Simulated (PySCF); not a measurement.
# SeO (Selenium monoxide) at 6 levels

Aim: a comparison of 6 runs (U-revPBE/def2-TZVPPD, UB2PLYP/def2-TZVPPD, UB3LYP/def2-TZVPPD, UBHLYP/def2-TZVPPD, UM06-L/def2-TZVPPD, UPBE0/def2-TZVPPD) of SeO (Selenium monoxide). Input form: a Python script.

Program for the calculation: PySCF 2.14.0.

## Step 1: The structure to begin with

The species is SeO (2 atoms), meant as a triplet with charge 0. SMILES: `O=[Se]`. The shape comes from GFN2-xTB, which is rough for such elements, and wasn't checked as a minimum.

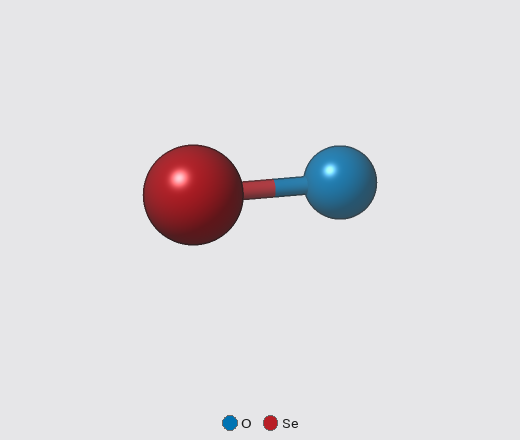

The structure, seen from a chosen angle (oxygen blue, selenium red).

## Step 2: A single-point energy at U-revPBE/def2-TZVPPD (run 1)

Contents of run.py:

```python
from pyscf import gto, dft

system = gto.M(
    atom='''
O      0.000000     0.000000     0.000000
Se     0.000000     0.000000     1.604210
''',
    max_memory=1860,
    basis='def2-tzvppd',
    spin=2,
    charge=0,
    verbose=3,
)

myscf = dft.UKS(system)
myscf.xc = 'revpbe'
myscf.grids.level = 5
myscf.conv_tol = 1e-10
myscf.kernel()
if not myscf.converged:
    myscf = myscf.newton().run(myscf.mo_coeff, myscf.mo_occ)

etot = myscf.e_tot
print('Final energy', etot)
```

Started as:

```
$ OMP_NUM_THREADS=1 python run.py
```

The log of the run:

```text
WARN: HOMO -0.208765561115185 >= LUMO -0.208765561115164

converged SCF energy = -2476.54379225219  <S^2> = 2.0047535  2S+1 = 3.0031673
Final energy -2476.543792252193
```

Run time: 13 s. Hardware: 1 thread of Arm Neoverse V2, shared host; peak memory 0.47 GiB.

## Step 3: The energy at UB2PLYP/def2-TZVPPD (run 2)

Contents of calc.py:

```python
from pyscf import gto, dft, mp

mol = gto.Mole()
mol.atom = '''
O    0.000000   0.000000   0.000000
Se   0.000000   0.000000   1.604210
'''
mol.spin = 2
mol.basis = 'def2-tzvppd'
mol.max_memory = 1860
mol.verbose = 4
mol.charge = 0
mol.build()

mf = dft.UKS(mol)
mf.xc = '0.53*HF + 0.47*B88, 0.73*LYP'
mf.conv_tol = 1e-10
mf.grids.level = 5
mf.kernel()
if not mf.converged:
    mf = mf.newton().run(mf.mo_coeff, mf.mo_occ)

pt = mp.MP2(mf, frozen=10).run()
energy = mf.e_tot + 0.27 * pt.e_corr
print('PT2 part  %.8f' % (0.27 * pt.e_corr))
print('E = %.10f Eh' % energy)
```

Started as:

```
$ OMP_NUM_THREADS=1 python calc.py
```

The log of the run:

```text
PySCF version 2.14.0

[... 53 lines left out ...]
WARN: HOMO -0.210381946363556 >= LUMO -0.210381946363646
[... 50 lines left out ...]
converged SCF energy = -2476.17584302553  <S^2> = 2.0233702  2S+1 = 3.0155399
[... 1 line left out ...]
******** <class 'pyscf.mp.ump2.UMP2'> ********
nocc = (np.int64(12), np.int64(10)), nmo = (87, 87)
frozen orbitals 10
E(UMP2) = -2476.77143223827  E_corr = -0.595589212740319
E(SCS-UMP2) = -2476.73020046993  E_corr = -0.554357444399937
E_corr(same-spin) = -0.185018781794361
E_corr(oppo-spin) = -0.410570430945958
PT2 part  -0.16080909
E = -2476.3366521130 Eh
```

Wall time 15 s (1 thread of Arm Neoverse V2, shared host); peak memory 0.47 GiB.

Runs 3 to 5 aren't shown in full; the table further down has their settings and results.

## Step 4: A single-point energy at UPBE0/def2-TZVPPD (run 6)

Contents of run.py:

```python
from pyscf import gto, dft

mol = gto.M(
    atom='''
O      0.000000     0.000000     0.000000
Se     0.000000     0.000000     3.031518
''',
    verbose=3,
    spin=2,
    charge=0,
    max_memory=1860,
    unit='bohr',
    basis='def2-tzvppd',
)

mf = dft.UKS(mol, xc='pbe0')
mf.grids.level = 5
mf.conv_tol = 1e-10
mf.kernel()
if not mf.converged:
    mf = mf.newton().run(mf.mo_coeff, mf.mo_occ)

energy = mf.e_tot
print('Final energy', energy)
```

Started as:

```
$ OMP_NUM_THREADS=1 python run.py
```

The log of the run:

```text
WARN: HOMO -0.21851009507524 >= LUMO -0.218510095075319

converged SCF energy = -2476.3924610209  <S^2> = 2.0108126  2S+1 = 3.0071997
Final energy -2476.3924610208983
```

Wall time 14 s (1 thread of Arm Neoverse V2, shared host); peak memory 0.47 GiB.

## Step 5: All runs side by side

```csv
run,level,frozen core orbitals,energy (Eh),dipole moment (D),HOMO energy (eV),LUMO energy (eV),wall time
1,U-revPBE/def2-TZVPPD,–,-2476.543792,1.83,-5.93,-4.34,13 s
2,UB2PLYP/def2-TZVPPD,10,-2476.336652,2.22,-8.75,-2.03,15 s
3,UB3LYP/def2-TZVPPD,–,-2476.791732,2.03,-7.12,-3.78,14 s
4,UBHLYP/def2-TZVPPD,–,-2476.702669,2.22,-8.73,-2.42,14 s
5,UM06-L/def2-TZVPPD,–,-2476.673934,1.93,-6.14,-4.09,29 s
6,UPBE0/def2-TZVPPD,–,-2476.392461,2.03,-7.44,-3.41,14 s
```

## Step 6: Summary of results

```
                                 quantity           value
                      run 6: total energy  -2476.39246 Eh
                     run 6: dipole moment          2.03 D
run 6: HOMO energy (highest over α and β)        -7.44 eV
 run 6: LUMO energy (lowest over α and β)        -3.41 eV
                              run 6: ⟨S²⟩           2.011
```

What this shows: The dipole moment (its size) runs from 1.83 D (U-revPBE/def2-TZVPPD) to 2.22 D (UB2PLYP/def2-TZVPPD). A double hybrid's value is that of its SCF part. Totals of different functionals can't be ranked against each other. All runs together took 99 s, the longest 29 s.
